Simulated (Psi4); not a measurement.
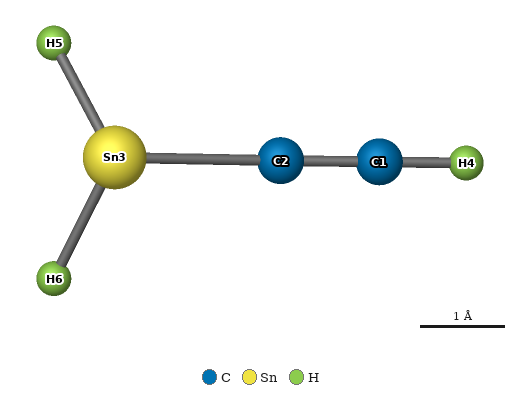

**Figure 1.** The input geometry (ball-and-stick view, seen on its broad side; atoms are numbered from 1 in the order of the input). Sticks mark near contacts. Bond lengths as drawn: C–C 1.21 Å, C–H 1.07 Å, C–Sn 2.08 Å and H–Sn 1.71 Å.

## Run report: C₂H₃Sn, property calculation

- system: C₂H₃Sn, multiplicity 2
- method: HF/def2-SVPD, UHF, core potentials def2 (Psi4 1.11)

The geometry comes from this level: PBE0-D4/def2-TZVP.

## Input file (input.json)
```
{
 "schema_name": "qcschema_input",
 "schema_version": 1,
 "molecule": {
  "schema_name": "qcschema_molecule",
  "schema_version": 2,
  "symbols": ["C", "C", "Sn", "H", "H", "H"],
  "geometry": [-0.74285134, -3.45819881, -0.32522187, -0.09146274, -1.28520274, -0.05215644, 1.36268151, 2.31529245, 0.56691784, -1.35304391, -5.36134199, -0.58184667, 1.53804809, 3.81686883, -2.29809594, -0.63419209, 3.85126184, 2.60347568],
  "molecular_charge": 0,
  "molecular_multiplicity": 2
 },
 "driver": "energy",
 "model": {
  "method": "hf",
  "basis": "def2-SVPD"
 },
 "keywords": {
  "reference": "uhf",
  "scf_type": "pk",
  "scf_properties": ["QUADRUPOLE", "MAYER_INDICES"]
 }
}
```

Hardware: 1 thread of AMD EPYC (Zen 5), 16 GiB of memory available, shared host.

Command:
```bash
psi4 --qcschema input.json -n 1 --memory 1600MB
```

## Output
```
Psi4 1.11 release

   => Loading Basis Set <=

    Name: DEF2-SVPD
    Role: ORBITAL
    Keyword: BASIS

    !!!  WARNING: ECP capability is in beta. Please check occupations closely.  !!!

         ---------------------------------------------------------
                                   SCF
                              UHF Reference
                        1 Threads,   1525 MiB Core
         ---------------------------------------------------------

  ==> Geometry <==

    Molecular point group: c1
    Full point group: C1

    Geometry (in Bohr), charge = 0, multiplicity = 2:

       Center              X                  Y                   Z               Mass
    ------------   -----------------  -----------------  -----------------  -----------------
         C           -1.783677183355    -4.976059322311    -0.755150311059    12.000000000000
         C           -1.132288583355    -2.803063252311    -0.482084881059    12.000000000000
         SN           0.321855666645     0.797431937689     0.136989398941   119.902201630000
         H           -2.393869753355    -6.879202502311    -1.011775111059     1.007825032230
         H            0.497222246645     2.299008317689    -2.728024381059     1.007825032230
         H           -1.675017933355     2.333401327689     2.173547238941     1.007825032230

  Running in c1 symmetry.

  Rotational constants: A =      3.15800  B =      0.09841  C =      0.09685 [cm^-1]
  Rotational constants: A =  94674.41882  B =   2950.37137  C =   2903.34662 [MHz]
  Nuclear repulsion =   95.194076400272436

  Charge       = 0
  Multiplicity = 2
  Electrons    = 37
  Nalpha       = 19
  Nbeta        = 18

  ==> Algorithm <==

  SCF Algorithm Type is PK.
  DIIS enabled.
  MOM disabled.
  Fractional occupation disabled.
  Guess Type is SAD.
  Energy threshold   = 1.00e-06
  Density threshold  = 1.00e-06
  Integral threshold = 1.00e-12

  ==> Primary Basis <==

  Basis Set: DEF2-SVPD
    Blend: DEF2-SVPD
    Number of shells: 40
    Number of basis functions: 96
    Number of Cartesian functions: 103
    Spherical Harmonics?: true
    Max angular momentum: 2

  Core potential: DEF2-SVPD
    Number of shells: 4
    Number of ECP primitives: 18
    Number of ECP core electrons: 28
    Max angular momentum: 3

  ==> Integral Setup <==

  Using in-core PK algorithm.
   Calculation information:
      Number of atoms:                   6
      Number of AO shells:              40
      Number of primitives:             71
      Number of atomic orbitals:       103
      Number of basis functions:        96

      Integral cutoff                 1.00e-12
      Number of threads:                 1

  Performing in-core PK
  Using 21682992 doubles for integral storage.
  We computed 321627 shell quartets total.
  Whereas there are 336610 unique shell quartets.

  ==> DiskJK: Disk-Based J/K Matrices <==

    J tasked:                  Yes
    K tasked:                  Yes
    wK tasked:                  No
    Memory [MiB]:             1144
    Schwarz Cutoff:          1E-12

  Minimum eigenvalue in the overlap matrix is 4.4001114075E-05.
  Reciprocal condition number of the overlap matrix is 6.4848806877E-06.
    Using symmetric orthogonalization.

  ==> Pre-Iterations <==

  SCF Guess: Superposition of Atomic Densities via on-the-fly atomic UHF (no occupation information).

   -------------------------
    Irrep   Nso     Nmo
   -------------------------
     A         96      96
   -------------------------
    Total      96      96
   -------------------------

  ==> Iterations <==

                        Total Energy        Delta E     RMS |[F,P]|

   @UHF iter SAD:  -288.68517161112203   -2.88685e+02   0.00000e+00
   @UHF iter   1:  -290.53736489139993   -1.85219e+00   4.74835e-03 DIIS/ADIIS
   @UHF iter   2:  -290.61316280264487   -7.57979e-02   3.22704e-03 DIIS/ADIIS
   @UHF iter   3:  -290.66153392897854   -4.83711e-02   5.34443e-04 DIIS/ADIIS
   @UHF iter   4:  -290.66331039041319   -1.77646e-03   1.47522e-04 DIIS/ADIIS
   @UHF iter   5:  -290.66362881629556   -3.18426e-04   4.82134e-05 DIIS
   @UHF iter   6:  -290.66368621949039   -5.74032e-05   3.10932e-05 DIIS
   @UHF iter   7:  -290.66371215971571   -2.59402e-05   2.68374e-05 DIIS
   @UHF iter   8:  -290.66374671314412   -3.45534e-05   2.39656e-05 DIIS
   @UHF iter   9:  -290.66381565486421   -6.89417e-05   1.92765e-05 DIIS
   @UHF iter  10:  -290.66387896368997   -6.33088e-05   1.43620e-05 DIIS
   @UHF iter  11:  -290.66391220006284   -3.32364e-05   1.01494e-05 DIIS
   @UHF iter  12:  -290.66392697024412   -1.47702e-05   6.88711e-06 DIIS
   @UHF iter  13:  -290.66393372802281   -6.75778e-06   3.54722e-06 DIIS
   @UHF iter  14:  -290.66393515087464   -1.42285e-06   1.27279e-06 DIIS
   @UHF iter  15:  -290.66393525093230   -1.00058e-07   5.02569e-07 DIIS
  Energy and wave function converged.

  ==> Post-Iterations <==

   @Spin Contamination Metric:   3.829183978E-02
   @S^2 Expected:                7.500000000E-01
   @S^2 Observed:                7.882918398E-01
   @S   Expected:                5.000000000E-01
   @S   Observed:                5.000000000E-01

    Orbital Energies [Eh]
    ---------------------

    Alpha Occupied:

       1A    -11.246400     2A    -11.226206     3A     -5.880380
       4A     -4.071973     5A     -4.067319     6A     -4.065422
       7A     -1.339334     8A     -1.335711     9A     -1.335146
      10A     -1.330696    11A     -1.330380    12A     -1.009617
      13A     -0.741924    14A     -0.686158    15A     -0.505289
      16A     -0.468737    17A     -0.418875    18A     -0.400744
      19A     -0.320193

    Alpha Virtual:

      20A      0.065141    21A      0.089037    22A      0.101004
      23A      0.115270    24A      0.121196    25A      0.142020
      26A      0.143728    27A      0.184918    28A      0.189675
      29A      0.194541    30A      0.196094    31A      0.222902
      32A      0.224039    33A      0.256116    34A      0.284029
      35A      0.311054    36A      0.336826    37A      0.341377
      38A      0.347694    39A      0.353309    40A      0.375256
      41A      0.385320    42A      0.386721    43A      0.408516
      44A      0.437075    45A      0.455918    46A      0.466142
      47A      0.473078    48A      0.476724    49A      0.498066
      50A      0.561899    51A      0.571385    52A      0.585320
      53A      0.599893    54A      0.649763    55A      0.673995
      56A      0.725491    57A      0.729851    58A      0.750150
      59A      0.775407    60A      0.806164    61A      0.821312
      62A      0.924230    63A      0.960030    64A      0.977802
      65A      1.099437    66A      1.127042    67A      1.178744
      68A      1.253976    69A      1.306514    70A      1.326269
      71A      1.331271    72A      1.444554    73A      1.726244
      74A      1.772094    75A      1.773018    76A      1.899769
      77A      1.953705    78A      1.971770    79A      1.985405
      80A      2.006763    81A      2.022484    82A      2.099190
      83A      2.154233    84A      2.154278    85A      2.266368
      86A      2.335785    87A      2.336309    88A      2.527197
      89A      3.074752    90A      3.076737    91A      3.114138
      92A      4.094804    93A     15.492772    94A     16.202868
      95A     16.794394    96A     52.913900

    Beta Occupied:

       1A    -11.238949     2A    -11.231998     3A     -5.875123
       4A     -4.066525     5A     -4.065033     6A     -4.062151
       7A     -1.336198     8A     -1.332660     9A     -1.328680
      10A     -1.326655    11A     -1.326537    12A     -1.004006
      13A     -0.731772    14A     -0.657084    15A     -0.497535
      16A     -0.454539    17A     -0.404500    18A     -0.395367

    Beta Virtual:

      19A      0.010478    20A      0.070870    21A      0.099706
      22A      0.118988    23A      0.122702    24A      0.134353
      25A      0.153091    26A      0.157447    27A      0.186030
      28A      0.186066    29A      0.194692    30A      0.196920
      31A      0.234321    32A      0.242392    33A      0.272076
      34A      0.294567    35A      0.314003    36A      0.345314
      37A      0.346294    38A      0.357997    39A      0.359231
      40A      0.380469    41A      0.394853    42A      0.395634
      43A      0.422439    44A      0.446052    45A      0.461095
      46A      0.475571    47A      0.480009    48A      0.480973
      49A      0.513011    50A      0.566532    51A      0.571668
      52A      0.584460    53A      0.603268    54A      0.665007
      55A      0.688520    56A      0.734370    57A      0.742000
      58A      0.771659    59A      0.791966    60A      0.817762
      61A      0.826796    62A      0.930376    63A      0.975854
      64A      0.984162    65A      1.108617    66A      1.138901
      67A      1.177234    68A      1.258936    69A      1.308050
      70A      1.324213    71A      1.332428    72A      1.445961
      73A      1.729582    74A      1.774404    75A      1.777613
      76A      1.906791    77A      1.960086    78A      1.976492
      79A      1.990908    80A      2.013627    81A      2.027769
      82A      2.106098    83A      2.152043    84A      2.152443
      85A      2.273481    86A      2.335684    87A      2.336089
      88A      2.528765    89A      3.078008    90A      3.078750
      91A      3.112309    92A      4.098012    93A     15.506901
      94A     16.205641    95A     16.797501    96A     52.915854

    Final Occupation by Irrep:
              A
    DOCC [    18 ]
    SOCC [     1 ]
    NA   [    19 ]
    NB   [    18 ]

  @UHF Final Energy:  -290.66393525093230

   => Energetics <=

    Nuclear Repulsion Energy =             95.1940764002724364
    One-Electron Energy =                -668.6000789229924521
    Two-Electron Energy =                 282.7420672717876755
    Total Energy =                       -290.6639352509322975

  UHF NO Occupations:
  HONO-2 :   17  A 1.9957374
  HONO-1 :   18  A 1.9872875
  HONO-0 :   19  A 1.0000000
  LUNO+0 :   20  A 0.0127125
  LUNO+1 :   21  A 0.0042626
  LUNO+2 :   22  A 0.0010354
  LUNO+3 :   23  A 0.0005266

Computation Completed

Properties will be evaluated at   0.000000,   0.000000,   0.000000 [a0]

Properties computed using the SCF density matrix

 Multipole Moments:

 ------------------------------------------------------------------------------------
     Multipole            Electronic (a.u.)      Nuclear  (a.u.)        Total (a.u.)
 ------------------------------------------------------------------------------------

 L = 1.  Multiply by 2.5417464519 to convert [e a0] to [Debye]
 Dipole X            :         14.1472668          -13.9866354            0.1606314
 Dipole Y            :         31.3670891          -31.3780257           -0.0109366
 Dipole Z            :          6.0472188           -5.9758966            0.0713222
 Magnitude           :                                                    0.1760935

 L = 2.  Multiply by 1.3450342976 to convert [e a0^2] to [Debye ang]
 Quadrupole XX       :        -66.8907947           37.8440214          -29.0467733
 Quadrupole XY       :        -90.0988380           91.6463795            1.5475415
 Quadrupole XZ       :         -9.3552615            9.7517123            0.3964507
 Quadrupole YY       :       -292.7831807          267.7533572          -25.0298235
 Quadrupole YZ       :        -38.1672900           38.8174100            0.6501200
 Quadrupole ZZ       :        -48.2145642           18.4189145          -29.7956496
 Traceless XX        :         69.0720518          -70.1614097           -1.0893579
 Traceless YY        :       -156.8203342          159.7479262            2.9275920
 Traceless ZZ        :         87.7482823          -89.5865165           -1.8382342

 ------------------------------------------------------------------------------------

  Mayer Bond Indices:

  Total Bond Index:
  Irrep: 1 Size: 6 x 6

                 1                   2                   3                   4                   5

    1     0.00000000000000     1.25568969636666     0.51966769842231     1.13291941645412     0.01276085743382
    2     1.25568969636666     0.00000000000000     0.65184920788370    -0.21892164001625     0.01079110891566
    3     0.51966769842231     0.65184920788370     0.00000000000000     0.00077515097837     0.95044915092531
    4     1.13291941645412    -0.21892164001625     0.00077515097837     0.00000000000000     0.00152522330303
    5     0.01276085743382     0.01079110891566     0.95044915092531     0.00152522330303     0.00000000000000
    6     0.01275861787577     0.01080518652900     0.95042928166760     0.00152547178801     0.01161685636132

                 6

    1     0.01275861787577
    2     0.01080518652900
    3     0.95042928166760
    4     0.00152547178801
    5     0.01161685636132
    6     0.00000000000000

  Alpha Contribution:
  Irrep: 1 Size: 6 x 6

                 1                   2                   3                   4                   5

    1     0.00000000000000     0.50366962587410     0.25757279114585     0.57111629398315     0.00736024396738
    2     0.50366962587410     0.00000000000000     0.32043496191099    -0.09684593531650     0.00208665624032
    3     0.25757279114585     0.32043496191099     0.00000000000000     0.00213042615494     0.46680518424082
    4     0.57111629398315    -0.09684593531650     0.00213042615494     0.00000000000000     0.00087074843025
    5     0.00736024396738     0.00208665624032     0.46680518424082     0.00087074843025     0.00000000000000
    6     0.00735917652668     0.00209250466050     0.46679618506200     0.00087084402854     0.00354553546152

                 6

    1     0.00735917652668
    2     0.00209250466050
    3     0.46679618506200
    4     0.00087084402854
    5     0.00354553546152
    6     0.00000000000000

  Beta Contribution:
  Irrep: 1 Size: 6 x 6

                 1                   2                   3                   4                   5

    1     0.00000000000000     0.75202007049256     0.26209490727646     0.56180312247097     0.00540061346644
    2     0.75202007049256     0.00000000000000     0.33141424597271    -0.12207570469975     0.00870445267533
    3     0.26209490727646     0.33141424597271     0.00000000000000    -0.00135527517657     0.48364396668450
    4     0.56180312247097    -0.12207570469975    -0.00135527517657     0.00000000000000     0.00065447487278
    5     0.00540061346644     0.00870445267533     0.48364396668450     0.00065447487278     0.00000000000000
    6     0.00539944134909     0.00871268186850     0.48363309660559     0.00065462775947     0.00807132089980

                 6

    1     0.00539944134909
    2     0.00871268186850
    3     0.48363309660559
    4     0.00065462775947
    5     0.00807132089980
    6     0.00000000000000

  Atomic Valences:

 #  #
 Irrep: 1
      1:    2.933796286552682
      2:    1.710213559678766
      3:    3.073170489877296
      4:    0.917823622507279
      5:    0.987143196939141
      6:    0.987135414221696

	total time  =          1 seconds =       0.02 minutes

    Psi4 run time: 0:00:01.68
```

## File result.json
```
{
 "driver": "energy",
 "model": {
  "method": "hf",
  "basis": "def2-SVPD"
 },
 "success": true,
 "return_result": -290.6639352509323,
 "properties": {
  "calcinfo_nbasis": 96,
  "calcinfo_nmo": 96,
  "calcinfo_nalpha": 19,
  "calcinfo_nbeta": 18,
  "calcinfo_natom": 6,
  "nuclear_repulsion_energy": 95.19407640027244,
  "return_energy": -290.6639352509323,
  "scf_one_electron_energy": -668.6000789229925,
  "scf_two_electron_energy": 282.7420672717877,
  "scf_dipole_moment": [0.16063139866234621, -0.010936555520029145, 0.07132215665164932],
  "scf_total_energy": -290.6639352509323,
  "scf_iterations": 15
 }
}
```

## Summary

```json
{"quantity": "outcome", "value": "converged"}
{"quantity": "total energy", "value": "−290.663935 hartree"}
{"quantity": "basis functions", "value": "96"}
{"quantity": "⟨S²⟩", "value": "0.788"}
{"quantity": "dipole moment", "value": "0.45 D"}
{"quantity": "wall time", "value": "2.2 s"}
{"quantity": "peak memory", "value": "0.35 GiB"}
```
